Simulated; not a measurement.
Run report: Ni2Si, single-point calculation

- system: Ni2Si (P6/mmm, 3 atoms in the cell)
- method: DFT, PBE, plane waves, PAW, no spin polarisation

The structure was built on a prototype by a generator; it need not be a known phase. Figures and captions count atoms from 1; the log counts them from 0 in places.

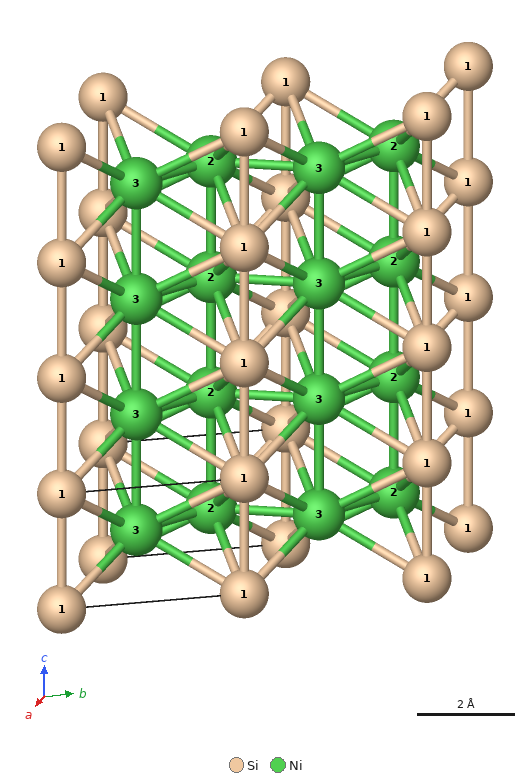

Fig. 1: The input geometry (ball-and-stick view of the cell of the calculation, repeated 1 × 2 × 4, seen slightly off an axis; atoms are numbered from 1 in the order of the input). Near neighbours in the crystal (not all of them lie inside the picture): Si has 12 Ni at 2.61 Å and 2 Si at 2.48 Å; Ni has 5 Ni at 2.29 to 2.48 Å and 6 Si at 2.61 Å.

### Input file
```yaml
crystal:
  lattice:
    - [3.966905009, 0.0, 0.0]
    - [-1.9834525045, 3.4354405122, 0.0]
    - [0.0, 0.0, 2.4824966292]
  atoms:
    - { symbol: Si, position: [0.0, 0.0, 0.0] }
    - { symbol: Ni, position: [0.3333333333, 0.6666666667, 0.5] }
    - { symbol: Ni, position: [0.6666666667, 0.3333333333, 0.5] }
basis:
  ecutwfc: "450 eV"
kpoints:
  mp_grid: { grid: [12, 12, 18] }
hamiltonian:
  xc: pbe
scf:
  occupations: { method: gaussian, width: 0.1 }
output:
  forces: true
  eigenvalues: true
  stress: true
```

Hardware: 1 thread of Arm Neoverse N1, 98 GiB of memory available, shared host.

Launched with:
```bash
dft run input.yaml --threads 1 --pin off --max-ram 2560MiB --backend cpu --events-out ev --progress --plain --runs-dir out
```

### Output
```
Engine: dft, aarch64-unknown-linux-gnu
Pseudopotentials: kind: paw
Pseudopotential: Si, paw, valence charge 4, recommended cutoff 420 eV (normal), Si.paw
Pseudopotential: Ni, paw, valence charge 18, recommended cutoff 420 eV (normal), Ni.paw
Functional definition: PBE
  parameter kappa = 0.804
  parameter beta = 0.06672455060314922
  exchange = pbe_x(kappa = kappa, mu = beta*pi^2/3)
  correlation = pbe_c(beta = beta)
Crystal: 3 atoms, lattice volume = 33.832 Å³
Basis set: ecut = 450 eV, 717 PW (Γ), exchange–correlation on 60×60×36 points (8 copies of the dense FFT grid, shifted against one another)
Bands: 24, of which v1, the nominal top of the filled ones, is band 20 counted from 1 (19 counted from 0)
Symmetry: 24 space group operations
Space group: P6/mmm (ITA 191), of the structure as read, at distance tolerance 3.2e-5 Å
k-points: 190 of 2592
Non-local potential: Si, projectors of the file, l = 0: 2, l = 1: 2, l = 2: 2
Non-local potential: Ni, projectors of the file, l = 0: 3, l = 1: 2, l = 2: 3, l = 3: 1
PAW form: soft (Blöchl's): semilocal exchange-correlation on the pseudo side does not see the compensation charge
PAW one-centre angular grid: Si, 110 points (default); XC on 64 Gauss nodes
PAW one-centre angular grid: Ni, 590 points (default); XC on 64 Gauss nodes
Initial density: superposition of atomic densities (neutral atoms: chi_scale 0, normalization atom), corrected by the library's trained network
Initial wavefunctions: pseudopotential atomic-orbital guess
Functional: x = pbe(κ = 0.804, μ = 0.2195149727645171), c = pbe(β = 0.06672455060314922)
SCF iter   1: F=—  HF=-12315.510235 eV  |F-HF|=—  |Δ(HF+E_count)|=         —  Δρ=8.53e-3  dr2=2.41e-2  ethr=1.77e-3  ⟨swp⟩=5.0  Hψ=17489  notcnv=0
preconditioner: auto → none  [metal: Δε(μ)=0.004 eV  Ē_g=6.742 eV  σ=0.100 eV  W_gap=0.02  n_scr=8 (ndim 8)  ℏωp=31.3 eV  f_vac=0.000  D(μ)=2.61/eV (n_scr^D=32)  sad-step TF]
SCF iter   2: F=—  HF=-12315.509567 eV  |F-HF|=—  |Δ(HF+E_count)|=   6.68e-4  Δρ=5.46e-3  dr2=1.13e-2  ethr=6.03e-5  ⟨swp⟩=1.8  Hψ=6470  notcnv=0
SCF iter   3: F=—  HF=-12315.508191 eV  |F-HF|=—  |Δ(HF+E_count)|=   1.38e-3  Δρ=2.71e-3  dr2=1.89e-3  ethr=2.83e-5  ⟨swp⟩=1.2  Hψ=4764  notcnv=0
SCF iter   4: F=—  HF=-12315.507942 eV  |F-HF|=—  |Δ(HF+E_count)|=   2.49e-4  Δρ=4.70e-4  dr2=5.09e-5  ethr=4.71e-6  ⟨swp⟩=2.4  Hψ=6991  notcnv=0
SCF iter   5: F=—  HF=-12315.507956 eV  |F-HF|=—  |Δ(HF+E_count)|=   1.38e-5  Δρ=1.81e-4  dr2=1.10e-5  ethr=1.27e-7  ⟨swp⟩=2.0  Hψ=7109  notcnv=0
SCF iter   6: F=—  HF=-12315.507954 eV  |F-HF|=—  |Δ(HF+E_count)|=   1.82e-6  Δρ=7.55e-5  dr2=1.62e-6  ethr=2.75e-8  ⟨swp⟩=1.2  Hψ=4854  notcnv=0
SCF iter   7: F=-12315.507954 eV  HF=-12315.507954 eV  |F-HF|=5.53e-8  |Δ(HF+E_count)|=   2.69e-7  Δρ=1.42e-5  dr2=5.52e-8  ethr=2.50e-10  ⟨swp⟩=4.4  Hψ=21287  notcnv=0
SCF 1 converged in 7 iterations: F = -12315.507954 eV  dr2 = 5.52e-8
  greatest PAW one-centre occupation: 1.001 electrons in one spin orbital (limit 2), on the Ni atom at site 2 (counted from 0), in its partial waves of l = 1
```

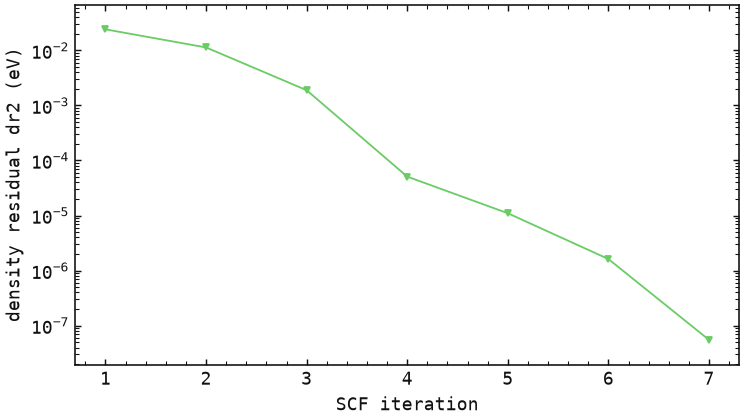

Fig. 2: Convergence of the self-consistent field: density residual dr2 against the SCF iteration. The residual falls at every step.

```
SCF converged after 7 iterations
Free energy (F): -12315.507954 eV
Harris-Foulkes:  -12315.507954 eV  (|F-HF|=5.53e-8)
Internal energy: -12315.494529 eV  (E = F + TS)
E sigma→0 (E₀):  -12315.501241 eV
Entropy (-TS):   -0.013425 eV (-4.475 meV/atom)
Fermi energy:    16.710856 eV
--- Per-component energies (eV) ---
  E_band       = -582.605056
  E_kinetic    = 612.889203
  E_local      = -8332.118453  (includes V_loc(G=0)·N_el)
  E_nonlocal   = 1302.795956
  E_hartree    = 3584.008252
  E_xc         = -226.409102
  E_vxc        = -267.822099  (∫ρ·V_xc dr)
  E_paw        = -3779.337044  (= ΣΔE_a)
  E_vpaw       = -1066.392484  (= ΣTr[D̂ρ^β])
  E_aug_tail   = 0.000460  (compensation charges beyond the density's cutoff)
  E_ewald      = -5477.323802
  E_smearing   = -0.013425  (= −TS)
  E_closure    = -0.000000  (closes the sum)
  Σ components = -12315.507954   (vs F -12315.507954, Δ=0.00e0)
--- Forces (eV/Å), atoms counted from 1 ---
  atom   1  Si     0.00000000    -0.00000000     0.00000000
  atom   2  Ni     0.00000000     0.00000000     0.00000000
  atom   3  Ni     0.00000000    -0.00000000    -0.00000000
  max |Σ_I F_I| component: 2.78e-17 eV/Å
--- Stress (GPa, compression-positive) ---
       -0.003761       0.000000       0.000000
        0.000000      -0.003761       0.000000
        0.000000       0.000000      -0.002434
  P = ⅓ Tr σ = -0.0033 GPa (-0.033 kbar)
--- Band table (eV; the first three rows and the last of 190) ---
  k-point 0: bands = ["-86.4837", "-86.4337", "-47.0021", "-47.0021", "-46.8123", "-46.8123", "-46.7780", "-46.7396", "3.8858", "11.9825", "11.9825", "12.9656", "14.0596", "14.0914", "14.0914", "15.2356", "15.2356", "16.0331", "16.0331", "17.5491", "19.0615", "19.0615", "19.1477", "19.1477"]
  k-point 1: bands = ["-86.4833", "-86.4334", "-47.0018", "-47.0018", "-46.8120", "-46.8120", "-46.7818", "-46.7431", "3.9603", "12.0214", "12.0214", "13.0006", "14.0786", "14.0786", "14.1298", "15.1710", "15.1710", "15.9970", "15.9970", "17.5932", "19.0943", "19.0943", "19.2931", "19.2931"]
  k-point 2: bands = ["-86.4823", "-86.4324", "-47.0006", "-47.0006", "-46.8111", "-46.8111", "-46.7926", "-46.7532", "4.1832", "12.1363", "12.1363", "13.0929", "14.0330", "14.0330", "14.3353", "15.0164", "15.0164", "15.8937", "15.8937", "17.7233", "19.1906", "19.1906", "19.6980", "19.6980"]
  k-point 189: bands = ["-86.4470", "-86.4470", "-47.0107", "-46.8961", "-46.8961", "-46.8792", "-46.8792", "-46.7809", "10.1664", "10.6737", "12.4026", "12.4026", "13.8594", "13.8594", "14.6460", "15.4897", "15.5673", "15.5673", "16.5087", "16.5802", "17.7346", "17.7346", "18.8573", "18.8573"]
```

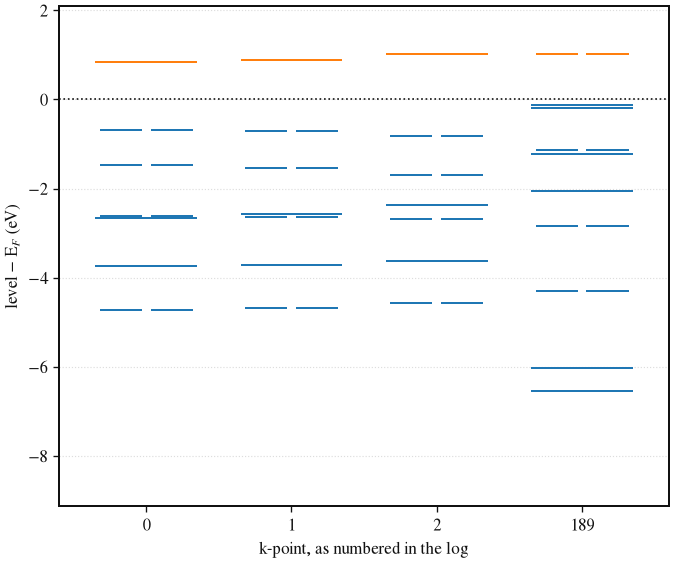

Fig. 3: Kohn–Sham levels near the Fermi level (dotted) at the few k-points that the log prints; levels within 0.02 eV of each other stand side by side. The system is metallic on the full mesh.

### Key numbers

```json
{"quantity": "outcome", "value": "converged"}
{"quantity": "space group (tolerance 0.01 Å)", "value": "P6/mmm (191)"}
{"quantity": "electrons treated", "value": "40"}
{"quantity": "free energy", "value": "−12315.5080 eV"}
{"quantity": "Fermi energy", "value": "16.711 eV"}
{"quantity": "gap on the k-point mesh", "value": "none (metallic)"}
{"quantity": "pressure", "value": "0.00 GPa"}
{"quantity": "largest force (length of the vector)", "value": "under 0.001 eV/Å"}
{"quantity": "wall time", "value": "16 s"}
{"quantity": "peak memory", "value": "0.4 GiB"}
```

### Remarks

Settings chosen away from the usual ones: basis.ecutwfc set to 450 eV (from 420). The run has no spin polarisation, so a magnetic state may lie lower.
